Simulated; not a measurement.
# States layer by layer in two layers of Zr₂CO₂ MXene

The density of states of two layers of Zr₂CO₂ MXene, projected onto the atoms of each layer (r²SCAN-D4, 24 × 24 k-points in the plane). Symbols along the top name the layers, the dashed line is the valence edge. The brightest or darkest 1 % of values share one colour.

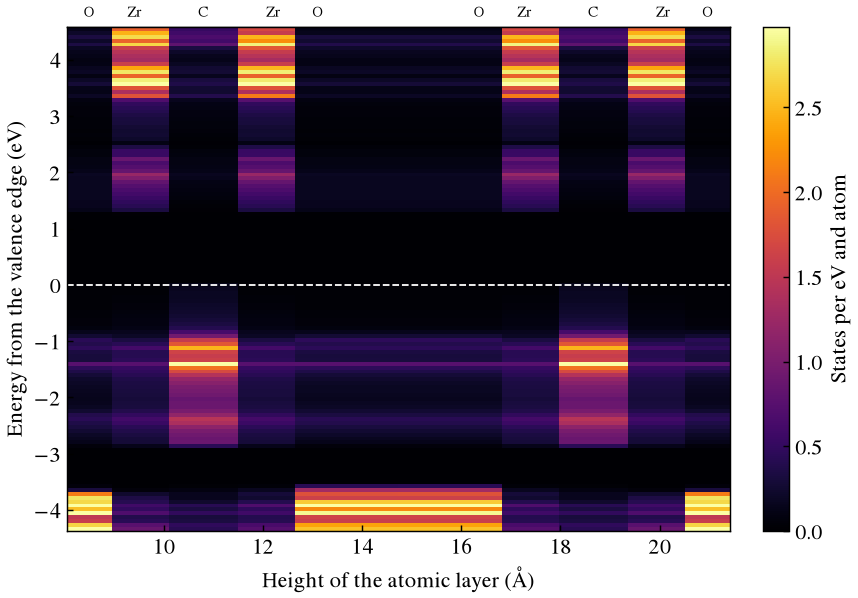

On this mesh of k-points the gap is 1.23 eV, and no layer has states in it. In the top 1 eV of the valence band the C layers at 10.8 and 18.7 Å have the most states per atom (0.40 per eV), in the lowest 1 eV of the conduction band the Zr layers at 9.4, 12.2, 17.3 and 20.1 Å (0.61). Whether such a sheet can be made isn't tested here.

Values given without a source come from calculations.

The run (SCF and DOS, r2SCAN-D4, Zr2CO2, 10 atoms, k-mesh 24×24×1, cutoff 500 eV) took 84 s on 4 threads of Arm Neoverse V2, shared host.
